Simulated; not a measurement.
C$_{2}$H$_{6}$AlN

Input file:

```
crystal:
  periodic: [false, false, false]
  atoms:
    - {symbol: Al, position_ang: [0.000693, 0.006557, -2.401962]}
    - {symbol: N, position_ang: [-0.008499, 0.002130, -0.381813]}
    - {symbol: C, position_ang: [-0.005647, -0.001419, 0.775558]}
    - {symbol: C, position_ang: [0.000046, -0.006133, 2.220086]}
    - {symbol: H, position_ang: [-1.032663, -0.041193, 2.597950]}
    - {symbol: H, position_ang: [0.489688, 0.905252, 2.594464]}
    - {symbol: H, position_ang: [0.548179, -0.886272, 2.588137]}
    - {symbol: H, position_ang: [1.584741, 0.007857, -2.652591]}
    - {symbol: H, position_ang: [-0.789010, 1.376723, -2.667362]}
    - {symbol: H, position_ang: [-0.787525, -1.363501, -2.672458]}
basis:
  gaussian: {orbitals: def2-TZVP, initial_orbitals: start.molden}
hamiltonian: {xc: pbe0, dispersion: d4}
scf: {omitted_lower_state_checks: [starts]}
output: {orbitals: {seedname: orbitals}}
```

Launched as:

```sh
dft run in.yaml --threads 4 --pin off --events-out ev --progress --plain --max-ram 3916MiB
```

Geometry: r2SCAN-D4/def2-SVP.

All numbers below come from an electronic-structure code, RKS PBE0-D4/def2-TZVP.

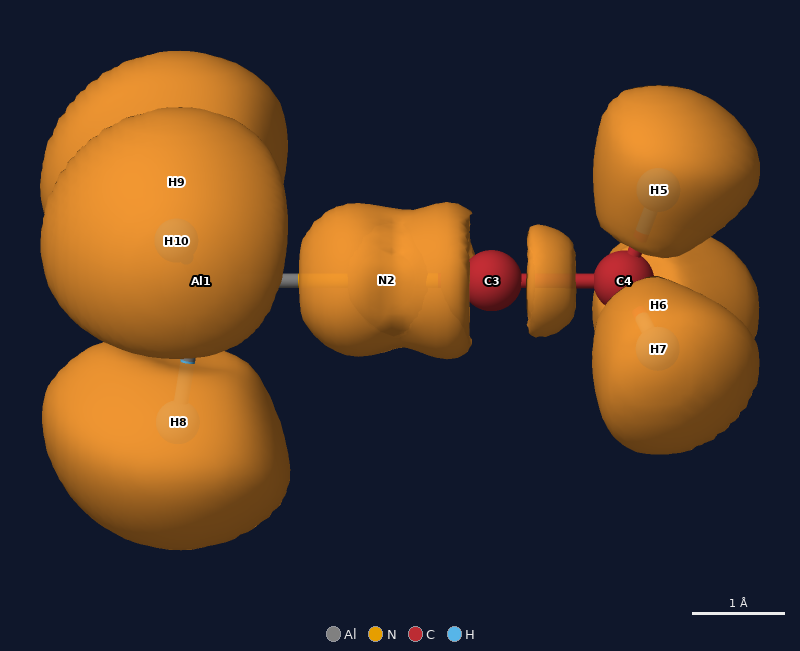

Figure 1. Isosurface of the ELF at 0.75 (orange), seen from one side. Core shells and regions of very low density are left out.

> Describe the localisation domains.

The surface consists of one region between bonded C–C atoms (shared pairs), six regions around hydrogen nuclei and one region on N in which the atom's valence shell and bonds are merged. Along the contacts the grid gives the following. C–N (1.16 Å): the ELF peaks at about 0.85 between the atoms: a short, multiple covalent bond. C–C (1.44 Å): the ELF peaks at about 0.95 between the atoms; a covalent bond.

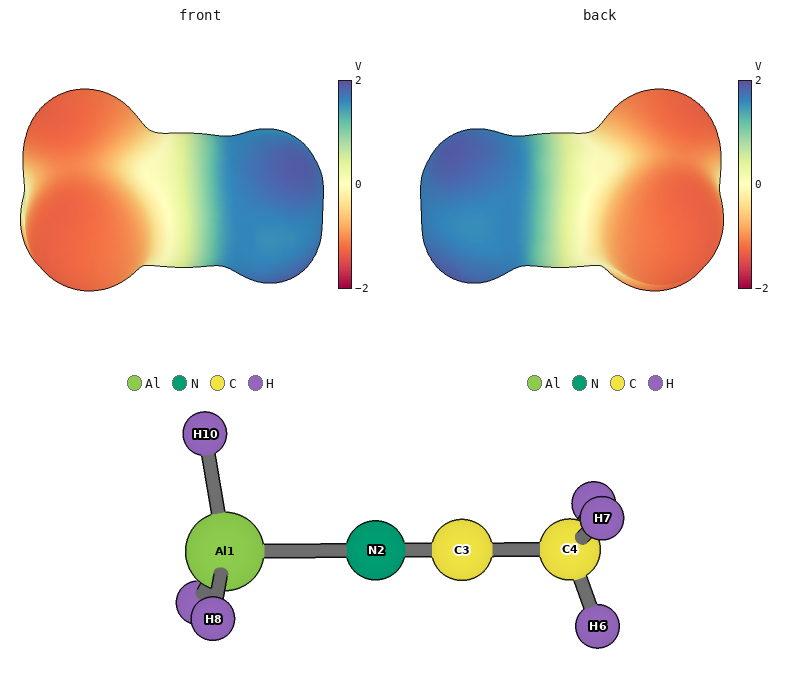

Figure 2. The electrostatic potential painted on the density surface at 0.001 e/bohr³, seen from the front and from behind; the colour scale runs from red (negative) to blue (positive). The bare structure is drawn below in the same view.

> Which sites attract a positive test charge, and which a negative one?

A positive charge is drawn to the negative regions and a negative charge to the positive ones. The most negative region (about −1.3 V) lies over H8, H9 and H10, the most positive (about +1.9 V) over H5, H6 and H7.

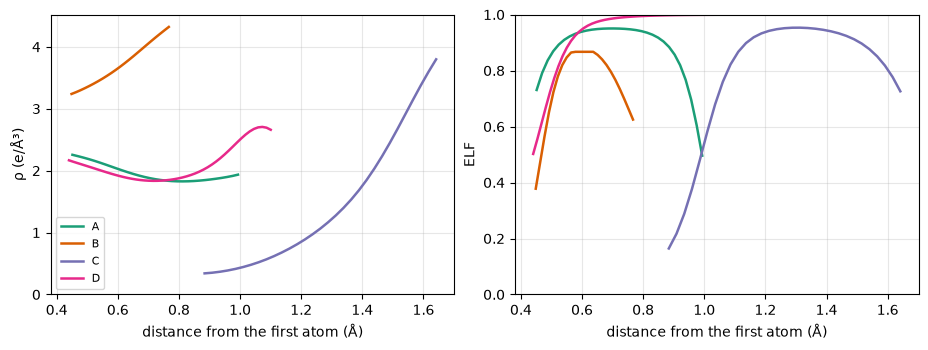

Figure 3. Total electron density and electron localisation function along straight lines between neighbouring atoms. The curves leave out the atomic cores.

> Which curve belongs to which contact (Al–N, C–C, C–H and C–N)? The first atom named is at distance zero.

Curve A: C–C (1.44 Å): ρ is about 1.9 e/Å³ halfway; the ELF peaks at about 0.95 between the atoms, as expected for a covalent bond. Curve B: C–N (1.16 Å): ρ is about 3.6 e/Å³ halfway; the ELF peaks at about 0.85 between the atoms; a short, multiple covalent bond. Curve C: Al–N (2.02 Å): ρ at the midpoint is about 0.44 e/Å³; the ELF peaks at about 0.95 in the valence shell of N, 0.7 Å from its nucleus, and is about 0.60 at the midpoint. Curve D: C–H (1.10 Å): the density is about 2 e/Å³ at the midpoint; the ELF climbs to about 1 towards the hydrogen, as it does in any bond to H; a covalent bond by its length.

The PBE0-D4/def2-TZVP single point behind this (10 atoms in its input) took 2.1 s of wall time on 4 threads of Arm Neoverse N1. The host was shared with other jobs. The program was a development build.
